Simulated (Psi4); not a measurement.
C2H5Si: single-point calculation (part 1 of 2)

The run: single-point calculation of C2H5Si, multiplicity 4. Method and program: MN15/cc-pVQZ-DK, UKS, sfX2C (Psi4 1.11).

The geometry is that of the parent species in another charge or spin state. The geometry comes from this level: PBE0-D4/def2-TZVP.

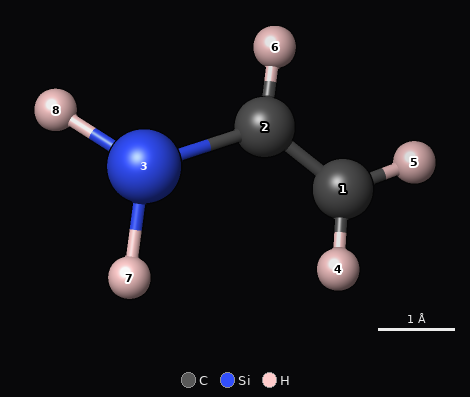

The input geometry (ball-and-stick view, seen at a tilt; atoms are numbered from 1 in the order of the input).

### Summary

- outcome: converged
- total energy: −369.038287 hartree
- basis functions: 319
- ⟨S²⟩: 3.760
- dipole moment: 1.18 D
- hardware: 1 thread of Intel Xeon @ 2.90GHz (Ice Lake), 12 GiB of memory available, shared host
- wall time: 9.2 min
- peak memory: 1.5 GiB

### The input (calc.inp)
```
memory 1600 MB

molecule {
  0 4
  C     -0.408600     0.930200    -0.877900
  C     -0.357700     0.348900     0.326600
  Si     0.886400    -0.913500     0.807600
  H      0.266200     0.644900    -1.679900
  H     -1.129000     1.708400    -1.111700
  H     -1.056700     0.689200     1.089200
  H      1.531500    -1.544100    -0.375100
  H      0.360000    -1.921200     1.765400
  symmetry c1
}

set globals {
  basis                cc-pVQZ-DK
  reference            uks
  puream               true
  scf_type             df
  dft_radial_points    99
  dft_spherical_points 590
  maxiter              100
  relativistic         x2c
}

E, wfn = energy('mn15', return_wfn=True)
print_variables()
```

Launch command:
```bash
psi4 -i calc.inp -o calc.out -n 1
```

### Output
```
Psi4 1.11 release

Relativistic analytic gradients are not implemented yet, re-routing to finite differences.

   => Loading Basis Set <=

    Name: CC-PVQZ-DK
    Role: ORBITAL
    Keyword: BASIS

         ---------------------------------------------------------
                                   SCF
                              UKS Reference
                        1 Threads,   1525 MiB Core
         ---------------------------------------------------------

  ==> Geometry <==

    Molecular point group: c1
    Full point group: C1

    Geometry (in Angstrom), charge = 0, multiplicity = 4:

       Center              X                  Y                   Z               Mass
    ------------   -----------------  -----------------  -----------------  -----------------
         C           -0.681767434717     1.116705913629    -1.152630066550    12.000000000000
         C           -0.630867434717     0.535405913629     0.051869933450    12.000000000000
         SI           0.613232565283    -0.726994086371     0.532869933450    27.976926534650
         H           -0.006967434717     0.831405913629    -1.954630066550     1.007825032230
         H           -1.402167434717     1.894905913629    -1.386430066550     1.007825032230
         H           -1.329867434717     0.875705913629     0.814469933450     1.007825032230
         H            1.258332565283    -1.357594086371    -0.649830066550     1.007825032230
         H            0.086832565283    -1.734694086371     1.490669933450     1.007825032230

  Running in c1 symmetry.

  Rotational constants: A =      1.35512  B =      0.18587  C =      0.16565 [cm^-1]
  Rotational constants: A =  40625.36220  B =   5572.33676  C =   4965.98305 [MHz]
  Nuclear repulsion =   90.643212233150905

  Charge       = 0
  Multiplicity = 4
  Electrons    = 31
  Nalpha       = 17
  Nbeta        = 14

  ==> Algorithm <==

  SCF Algorithm Type is DF.
  DIIS enabled.
  MOM disabled.
  Fractional occupation disabled.
  Guess Type is SAD.
  Energy threshold   = 1.00e-06
  Density threshold  = 1.00e-06
  Integral threshold = 1.00e-12

  ==> Primary Basis <==

  Basis Set: CC-PVQZ-DK
    Blend: CC-PVQZ-DK
    Number of shells: 97
    Number of basis functions: 319
    Number of Cartesian functions: 389
    Spherical Harmonics?: true
    Max angular momentum: 4

  ==> DFT Potential <==

   => LibXC <=

    Version 7.1.2

   => Composite Functional: MN15 <=

   MN15 Hybrid Meta-GGA Exchange-Correlation Functional

    Deriv               =              1
    GGA                 =           TRUE
    Meta                =           TRUE

    Exchange Hybrid     =           TRUE
    MP2 Hybrid          =          FALSE

   => Exchange Functionals <=

    1.0000   XC_HYB_MGGA_X_MN15

   => Exact (HF) Exchange <=

    0.4400               HF

   => Correlation Functionals <=

    1.0000   XC_MGGA_C_MN15

   => LibXC Density Thresholds  <==

    XC_MGGA_C_MN15:  1.00E-15
    XC_HYB_MGGA_X_MN15:  1.00E-15

   => Molecular Quadrature <=

    Radial Scheme          =       TREUTLER
    Pruning Scheme         =           NONE
    Nuclear Scheme         =       TREUTLER

    Blocking Scheme        =         OCTREE
    BS radius alpha        =              1
    Pruning alpha          =              1
    Radial Points          =             99
    Spherical Points       =            590
    Total Points           =         446352
    Total Blocks           =           3188
    Max Points             =            256
    Max Functions          =            308
    Weights Tolerance      =       1.00E-15

   => Loading Basis Set <=

    Name: (CC-PVQZ-DK AUX)
    Role: JKFIT
    Keyword: DF_BASIS_SCF

   => Loading Basis Set <=

    Name: (CC-PVQZ-DK AUX)
    Role: DECON
    Keyword: BASIS_RELATIVISTIC

  ==> Integral Setup <==

  DFHelper Memory: AOs need 0.287 GiB; user supplied 0.287 GiB.
  SCF_SUBTYPE=INCORE selected. In-core MEM_DF algorithm will be used.
  Using in-core AOs.

  ==> MemDFJK: Density-Fitted J/K Matrices <==

    J tasked:                   Yes
    K tasked:                   Yes
    wK tasked:                   No
    Memory [MiB]:               294
    Algorithm:                 Core
    Schwarz Cutoff:           1E-12
    Mask sparsity (%):       5.0275
    Fitting Condition:        1E-10

   => Auxiliary Basis Set <=

  Basis Set: (CC-PVQZ-DK AUX)
    Blend: DEF2-UNIVERSAL-JKFIT
    Number of shells: 118
    Number of basis functions: 368
    Number of Cartesian functions: 433
    Spherical Harmonics?: true
    Max angular momentum: 4

  Cached 11.1% of DFT collocation blocks in 0.806 [GiB].

 OEINTS: Using relativistic (X2C) overlap, kinetic, and potential integrals.
         ------------------------------------------------------------
         Spin-Free X2C Integrals at the One-Electron Level (SFX2C-1e)
         ------------------------------------------------------------

  ==> X2C Options <==

    Computational Basis: CC-PVQZ-DK
    X2C Basis: (CC-PVQZ-DK AUX)
    The X2C Hamiltonian will be computed in the X2C Basis

    Comparing only 319 out of 383 elements of H_Dirac

    The 1-norm of |H_X2C - H_Dirac| is: 87.282752020214

    WARNING: The X2C and Dirac Hamiltonians have substatially different eigenvalues!
             This is probably caused by the recontraction of the basis set.

  Minimum eigenvalue in the overlap matrix is 8.9632430813E-05.
  Reciprocal condition number of the overlap matrix is 1.0873870865E-05.
    Using symmetric orthogonalization.

  ==> Pre-Iterations <==

  SCF Guess: Superposition of Atomic Densities via on-the-fly atomic UHF (no occupation information).

   -------------------------
    Irrep   Nso     Nmo
   -------------------------
     A        319     319
   -------------------------
    Total     319     319
   -------------------------

  ==> Iterations <==

                           Total Energy        Delta E     RMS |[F,P]|

   @DF-UKS iter SAD:  -368.54318651534948   -3.68543e+02   0.00000e+00
   @DF-UKS iter   1:  -368.34339638288651    1.99790e-01   3.09818e-03 ADIIS/DIIS
   @DF-UKS iter   2:  -364.89055647539709    3.45284e+00   6.79782e-03 ADIIS/DIIS
   @DF-UKS iter   3:  -368.95858203738783   -4.06803e+00   6.80182e-04 ADIIS/DIIS
   @DF-UKS iter   4:  -369.00504391848006   -4.64619e-02   5.93719e-04 ADIIS/DIIS
   @DF-UKS iter   5:  -369.02855188414537   -2.35080e-02   2.82817e-04 ADIIS/DIIS
   @DF-UKS iter   6:  -369.03745763025705   -8.90575e-03   7.05302e-05 DIIS
   @DF-UKS iter   7:  -369.03820321770615   -7.45587e-04   2.22095e-05 DIIS
   @DF-UKS iter   8:  -369.03826877286446   -6.55552e-05   9.20811e-06 DIIS
   @DF-UKS iter   9:  -369.03828378413601   -1.50113e-05   3.52032e-06 DIIS
   @DF-UKS iter  10:  -369.03828661565291   -2.83152e-06   1.30460e-06 DIIS
   @DF-UKS iter  11:  -369.03828689472124   -2.79068e-07   6.03395e-07 DIIS
  Energy and wave function converged.

  ==> Post-Iterations <==

   Electrons on quadrature grid:
      Nalpha   =   17.0000008400 ; deviation = 8.400e-07
      Nbeta    =   14.0000004071 ; deviation = 4.071e-07
      Ntotal   =   31.0000012471 ; deviation = 1.247e-06

   @Spin Contamination Metric:   9.786596309E-03
   @S^2 Expected:                3.750000000E+00
   @S^2 Observed:                3.759786596E+00
   @S   Expected:                1.500000000E+00
   @S   Observed:                1.500000000E+00

    Orbital Energies [Eh]
    ---------------------

    Alpha Occupied:

       1A    -65.563693     2A    -10.071493     3A    -10.066398
       4A     -5.208701     5A     -3.709245     6A     -3.704513
       7A     -3.703984     8A     -0.857659     9A     -0.654515
      10A     -0.569978    11A     -0.517706    12A     -0.465256
      13A     -0.407596    14A     -0.385983    15A     -0.377527
      16A     -0.241741    17A     -0.144092

    Alpha Virtual:

      18A      0.044720    19A      0.064609    20A      0.074657
      21A      0.091130    22A      0.106721    23A      0.121036
      24A      0.150824    25A      0.155898    26A      0.159664
      27A      0.180445    28A      0.197777    29A      0.212201
      30A      0.243148    31A      0.255356    32A      0.270827
      33A      0.279571    34A      0.294097    35A      0.319469
      36A      0.343713    37A      0.373895    38A      0.391766
      39A      0.400391    40A      0.413911    41A      0.428904
      42A      0.441248    43A      0.478064    44A      0.481499
      45A      0.497326    46A      0.514688    47A      0.549097
      48A      0.570935    49A      0.598314    50A      0.619264
      51A      0.629793    52A      0.647396    53A      0.658921
      54A      0.662949    55A      0.689830    56A      0.707491
      57A      0.715735    58A      0.725330    59A      0.754125
      60A      0.767718    61A      0.789695    62A      0.798847
      63A      0.814267    64A      0.827222    65A      0.865159
      66A      0.874168    67A      0.905510    68A      0.913198
      69A      0.924807    70A      0.940428    71A      0.975264
      72A      0.991812    73A      1.008889    74A      1.036483
      75A      1.048382    76A      1.053291    77A      1.063949
      78A      1.072909    79A      1.080934    80A      1.116361
      81A      1.131806    82A      1.140509    83A      1.149283
      84A      1.187092    85A      1.245460    86A      1.291091
      87A      1.327375    88A      1.394953    89A      1.436796
      90A      1.471442    91A      1.524764    92A      1.554684
      93A      1.587513    94A      1.603205    95A      1.622514
      96A      1.624316    97A      1.645717    98A      1.661786
      99A      1.710643   100A      1.730757   101A      1.755086
     102A      1.764790   103A      1.784685   104A      1.789671
     105A      1.801645   106A      1.849418   107A      1.853306
     108A      1.862311   109A      1.874261   110A      1.889763
     111A      1.898802   112A      1.918740   113A      1.957637
     114A      1.966645   115A      1.983570   116A      1.994367
     117A      2.007155   118A      2.015790   119A      2.038415
     120A      2.062748   121A      2.068314   122A      2.085983
     123A      2.110784   124A      2.128926   125A      2.145313
     126A      2.159078   127A      2.163932   128A      2.218653
     129A      2.224560   130A      2.239770   131A      2.288079
     132A      2.298153   133A      2.308153   134A      2.330213
     135A      2.343178   136A      2.383263   137A      2.405701
     138A      2.430814   139A      2.442230   140A      2.465029
     141A      2.483946   142A      2.502926   143A      2.523362
     144A      2.544355   145A      2.556354   146A      2.605439
     147A      2.626693   148A      2.636861   149A      2.664635
     150A      2.694499   151A      2.738057   152A      2.757234
     153A      2.766756   154A      2.784890   155A      2.824216
     156A      2.854544   157A      2.885663   158A      2.914267
     159A      2.960059   160A      2.980898   161A      3.014285
     162A      3.030697   163A      3.059470   164A      3.119401
     165A      3.127203   166A      3.151771   167A      3.206978
     168A      3.251139   169A      3.322894   170A      3.349081
     171A      3.371931   172A      3.401584   173A      3.456220
     174A      3.465707   175A      3.489305   176A      3.508153
     177A      3.558377   178A      3.623612   179A      3.650310
     180A      3.696360   181A      3.718292   182A      3.758849
     183A      4.005013   184A      4.204519   185A      4.268954
     186A      4.679432   187A      4.693935   188A      4.753524
     189A      4.803152   190A      4.840472   191A      4.865539
     192A      4.878393   193A      5.040341   194A      5.072586
     195A      5.095108   196A      5.263520   197A      5.286118
     198A      5.326619   199A      5.337332   200A      5.421210
     201A      5.442559   202A      5.451736   203A      5.459337
     204A      5.498233   205A      5.554099   206A      5.577903
     207A      5.606010   208A      5.626432   209A      5.634524
     210A      5.653858   211A      5.675338   212A      5.706182
     213A      5.729653   214A      5.738433   215A      5.764941
     216A      5.784421   217A      5.801740   218A      5.816744
```
